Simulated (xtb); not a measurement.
# GFN2-xTB run of AgCClO (Ag(CO)Cl)

What is the vertical electron affinity of AgCClO (Ag(CO)Cl) at GFN2-xTB? 

The calculation is run with xtb 6.7.1.

9 further runs of the same task are left out: 2 that didn't finish, 7 set aside as unsound or not needed.

## (1) The structure to begin with

The species is AgCClO (4 atoms), meant as a singlet with charge 0. As SMILES, `[O+]#[C-]->[Ag][Cl]`. The shape comes from GFN2-xTB, which is rough for such elements, and wasn't checked as a minimum.

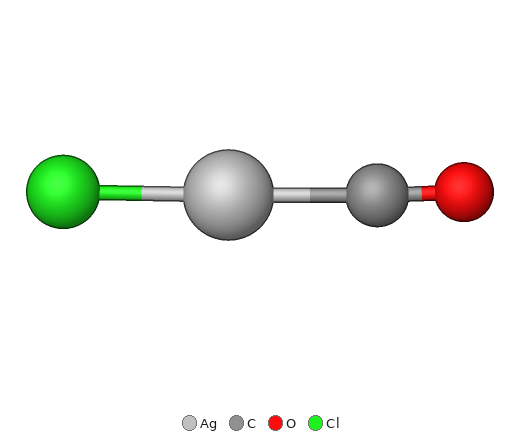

Viewed from a chosen angle; silver light grey, carbon grey, oxygen red, chlorine green.

## (2) Energy and forces at GFN2-xTB

The input, xcontrol:

```
$chrg 0
$spin 0
$end
```

The input, coord:

```
$coord
     -0.033013515397      0.028515967221     -1.349472322857  ag
     -0.021523980559      0.017839014616      2.317786886376  c
      0.048112427133     -0.041214926778      4.456654503272  o
      0.006425068824     -0.005121157798     -5.424969066792  cl
$end
```

Launch:

```bash
xtb coord --input xcontrol --grad --gfn 2 --json --parallel 1 > run.log
```

The log of the run:

```text
* xtb version 6.7.1
[...]
          :  # basis functions                  28          :
[...]
          :  # electrons                        28          :
[...]
          :  Hamiltonian                  GFN2-xTB          :
[...]
          :  net charge                          0          :
          :  unpaired electrons                  0          :
[...]
   *** convergence criteria satisfied after 15 iterations ***
[...]
         ::                     SUMMARY                     ::
         :::::::::::::::::::::::::::::::::::::::::::::::::::::
         :: total energy             -14.638286362995 Eh    ::
         :: gradient norm              0.000253201535 Eh/a0 ::
         :: HOMO-LUMO gap              2.165624821660 eV    ::
         ::.................................................::
         :: SCC energy               -14.721933843139 Eh    ::
         :: -> isotropic ES            0.027666249091 Eh    ::
         :: -> anisotropic ES          0.000662066792 Eh    ::
         :: -> anisotropic XC          0.000836946959 Eh    ::
         :: -> dispersion             -0.002406331899 Eh    ::
         :: repulsion energy           0.083647480145 Eh    ::
         :: add. restraining           0.000000000000 Eh    ::
         :: total charge              -0.000000000000 e     ::
         :::::::::::::::::::::::::::::::::::::::::::::::::::::
[...]
        14        2.0000           -0.4113589             -11.1936 (HOMO)
        15                         -0.3317737              -9.0280 (LUMO)
[...]
     #   Z          covCN         q      C6AA      α(0)
     1  47          1.694     0.197   252.637    32.870
     2   6          1.742     0.151    27.610     8.500
     3   8          0.856    -0.032    15.540     5.285
     4  17          0.807    -0.317   109.221    15.987
[...]
     #   Z sym  total        # sym  WBO       # sym  WBO       # sym  WBO
 ---------------------------------------------------------------------------
     1  47      2.193 --     4      1.065     2      0.958     3      0.170
     2   6      3.477 --     3      2.405     1      0.958     4      0.115
     3   8      2.630 --     2      2.405     1      0.170
     4  17      1.235 --     1      1.065     2      0.115
 ---------------------------------------------------------------------------
[...]
molecular dipole:
                 x           y           z       tot (Debye)
 q only:       -0.013       0.011       1.665
   full:       -0.009       0.008       1.629       4.141
molecular quadrupole (traceless):
[...]
          | TOTAL ENERGY              -14.638286362995 Eh   |
          | GRADIENT NORM               0.000253201535 Eh/α |
          | HOMO-LUMO GAP               2.165624821660 eV   |
           -------------------------------------------------
[...]
```

Standard error:

```text
normal termination of xtb
```

It took 0.017 s on 1 thread of Arm Neoverse V2, shared host.

## (3) The doublet anion: the charge distribution at GFN2-xTB

The input, .CHRG:

```
-1
```

The input, .UHF:

```
1
```

The input, struc.xyz:

```xyz
4
CAgClO
Ag    -0.01747000     0.01509000    -0.71411000
C     -0.01139000     0.00944000     1.22652000
O      0.02546000    -0.02181000     2.35836000
Cl     0.00340000    -0.00271000    -2.87077000
```

Launch:

```bash
xtb struc.xyz --lmo --pop | tee struc.out
```

The log of the run:

```text
* xtb version 6.7.1
[...]
          :  # basis functions                  28          :
[...]
          :  # electrons                        29          :
[...]
          :  Hamiltonian                  GFN2-xTB          :
[...]
          :  net charge                         -1          :
          :  unpaired electrons                  1          :
[...]
   *** convergence criteria satisfied after 15 iterations ***
[...]
         ::                     SUMMARY                     ::
         :::::::::::::::::::::::::::::::::::::::::::::::::::::
         :: total energy             -14.832615957428 Eh    ::
         :: gradient norm              0.242479761077 Eh/a0 ::
         :: HOMO-LUMO gap              0.000711029025 eV    ::
         ::.................................................::
         :: SCC energy               -14.916263437575 Eh    ::
         :: -> isotropic ES            0.117131592438 Eh    ::
         :: -> anisotropic ES          0.003376922183 Eh    ::
         :: -> anisotropic XC         -0.007680862958 Eh    ::
         :: -> dispersion             -0.002669444872 Eh    ::
         :: repulsion energy           0.083647480147 Eh    ::
         :: add. restraining           0.000000000000 Eh    ::
         :: total charge              -1.000000000000 e     ::
         :::::::::::::::::::::::::::::::::::::::::::::::::::::
[...]
        15        0.5034           -0.0563748              -1.5340 (HOMO)
        16        0.4966           -0.0563487              -1.5333 (LUMO)
[...]
     #   Z          covCN         q      C6AA      α(0)
     1  47          1.694    -0.093   264.453    33.630
     2   6          1.742     0.021    30.769     8.973
     3   8          0.856    -0.322    20.184     6.023
     4  17          0.807    -0.606   119.559    16.727
[...]
     #   Z sym  total        # sym  WBO       # sym  WBO       # sym  WBO
 ---------------------------------------------------------------------------
     1  47      1.861 --     2      1.086     4      0.677
     2   6      3.095 --     3      1.957     1      1.086
     3   8      2.063 --     2      1.957
     4  17      0.737 --     1      0.677
 ---------------------------------------------------------------------------
[...]
molecular dipole:
                 x           y           z       tot (Debye)
 q only:       -0.017       0.014       2.025
   full:       -0.009       0.008       1.331       3.383
molecular quadrupole (traceless):
[...]
          | TOTAL ENERGY              -14.832615957428 Eh   |
          | GRADIENT NORM               0.242479761077 Eh/α |
          | HOMO-LUMO GAP               0.000711029025 eV   |
           -------------------------------------------------
[...]
```

Standard error:

```text
normal termination of xtb
```

It also wrote xtblmoinfo:

```text
4
47       -0.0330135154        0.0285159672       -1.3494723229 -0.9271047206E-01
 6       -0.0215239806        0.0178390146        2.3177868864  0.2063310112E-01
 8        0.0481124271       -0.0412149268        4.4566545033 -0.3220260604E+00
17        0.0064250688       -0.0051211578       -5.4249690668 -0.6058965687E+00
   15    2.32335548   -0.05634866   -0.05637479  -14.91626250
 3       -0.3371438384        0.2894243002        3.6947076321
 3        0.3835108280       -0.3295970559        3.6570196152
 2       -0.3840334117       -0.4695935547       -5.7598452568
 2        0.4067183435        0.4509994388       -5.7597293854
 2        0.3655811846        0.3135591149        4.6783099174
 2       -0.2545809448       -0.4084408879        4.6786088943
 2       -0.4751289189        0.4084532857       -4.8831214905
 2        0.4730891883       -0.4060306847       -4.8582863808
 3       -0.5739935040       -0.5969196558        1.5255954266
 3        0.5029376745        0.6568539143        1.5252143145
 2       -0.0327411778        0.0282447468       -1.1561955214
 2       -0.0329671465        0.0284688100       -1.3495620489
 2       -0.0338760689        0.0292704999       -1.3483169079
 2       -0.0575620495        0.0002923199       -1.3582658768
 2       -0.0087823756        0.0570844449       -1.3582705259
  0.204955  0.526361  0.251349  0.017335
  0.204426  0.526728  0.251525  0.017321
```

It took 0.021 s on 1 thread of Arm Neoverse V2, shared host.

Atomic charges (e):

| atom | Mulliken |
| --- | --- |
| Ag1 | -0.093 |
| C2 | +0.021 |
| O3 | -0.322 |
| Cl4 | -0.606 |

## (4) Results

Level: GFN2-xTB.

```
                                         quantity         value
                     singlet AgCClO: total energy  -14.63829 Eh
                    singlet AgCClO: dipole moment        4.14 D
                      singlet AgCClO: HOMO energy     -11.19 eV
                      singlet AgCClO: LUMO energy      -9.03 eV
                    singlet AgCClO: HOMO–LUMO gap       2.17 eV
                singlet AgCClO: dispersion energy  -6.32 kJ/mol
         singlet AgCClO: largest force on an atom    0.010 eV/Å
   singlet AgCClO: mean polarisability (D4 model)    62.6 bohr³
                      doublet anion: total energy  -14.83262 Eh
       doublet anion: HOMO energy (partly filled)      -1.53 eV
                       doublet anion: LUMO energy      -1.53 eV
                 doublet anion: dispersion energy  -7.01 kJ/mol
    doublet anion: mean polarisability (D4 model)    65.4 bohr³
vertical electron affinity (to the doublet anion)      5.288 eV
```

What this shows: At fixed nuclei the extra electron is bound by 5.29 eV (510 kJ/mol). A minimal valence basis can't be trusted even for the sign of an electron affinity. No empirical shift is applied, and without it xTB methods put this difference several eV too high. Mulliken charges (doublet anion) run from -0.61 on Cl4 to +0.02 on C2.
